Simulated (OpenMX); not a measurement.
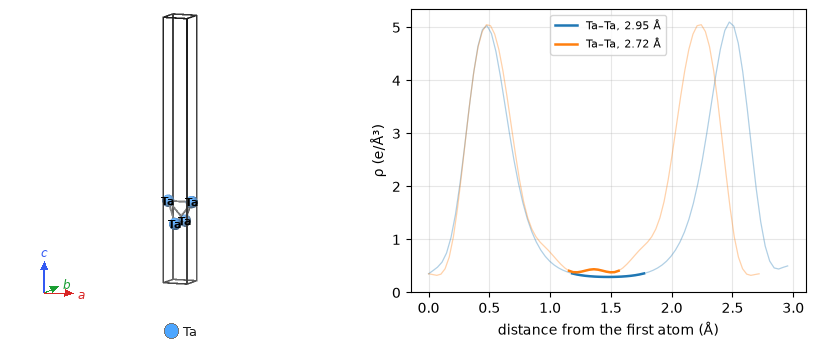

Ta. Valence charge density (pseudo) along straight lines between neighbouring atoms. Thin, pale parts lie inside the atomic spheres. The structure is drawn too.

Computed with OpenMX, Kohn-Sham DFT of a periodic cell, PBE, OpenMX 2013 PBE set.

In a pseudopotential calculation such maps are meaningful between the atoms, not at the nuclei.

Input

```
System.CurrrentDirectory             ./
System.Name                          Ta
DATA.PATH                            ./DFT_DATA13
level.of.stdout                      1
level.of.fileout                     1
Species.Number                       1
<Definition.of.Atomic.Species
  Ta  Ta7.0-s3p2d2f1         Ta_PBE13
Definition.of.Atomic.Species>

Atoms.Number                         2
Atoms.SpeciesAndCoordinates.Unit     FRAC
<Atoms.SpeciesAndCoordinates
    1  Ta    1.0000000000    0.5000000000    0.3026400000   6.500  6.500     0.00    0.00    0.00    0.00  0  off
    2  Ta    0.5000000000    0.0000000000    0.2239200000   6.500  6.500     0.00    0.00    0.00    0.00  0  off
Atoms.SpeciesAndCoordinates>

Atoms.UnitVectors.Unit               Ang
<Atoms.UnitVectors
     2.7189800000    0.0000000000    0.0000000000
     0.0000000000    2.7189800000    0.0000000000
     0.0000000000    0.0000000000   28.4866400000
Atoms.UnitVectors>

scf.XcType                           GGA-PBE
scf.SpinPolarization                 nc
scf.ElectronicTemperature            580.226
scf.energycutoff                     400.0
scf.maxIter                          100
scf.EigenvalueSolver                 band
scf.Kgrid                            7 7 1
scf.Mixing.Type                      rmm-diisk
scf.Init.Mixing.Weight               0.05
scf.Min.Mixing.Weight                0.001
scf.Max.Mixing.Weight                0.3
scf.Mixing.History                   25
scf.Mixing.StartPulay                8
scf.criterion                        1.0e-7
MD.Type                              nomd
Band.dispersion                      on
Band.Nkpath                          3
<Band.kpath
   18   0.000000  0.000000  0.000000    0.000000  0.500000  0.000000  G X
   18   0.000000  0.500000  0.000000    0.500000  0.500000  0.000000  X M
   25   0.500000  0.500000  0.000000    0.000000  0.000000  0.000000  M G
Band.kpath>
```

Launched as:

```sh
openmx Ta.dat -nt 1 > Ta.std
```

Question: Compare the contacts.

Answer: Ta–Ta (2.95 Å): ρ at the midpoint is about 0.29 e/Å³.
Ta–Ta (2.72 Å): ρ is about 0.44 e/Å³ halfway.

Timing: the PBE band structure behind this (2 atoms in its input) took 2 min (wall time) on one thread of AMD EPYC 9R45 (Zen 5). The host was shared with other jobs, which can slow a run.
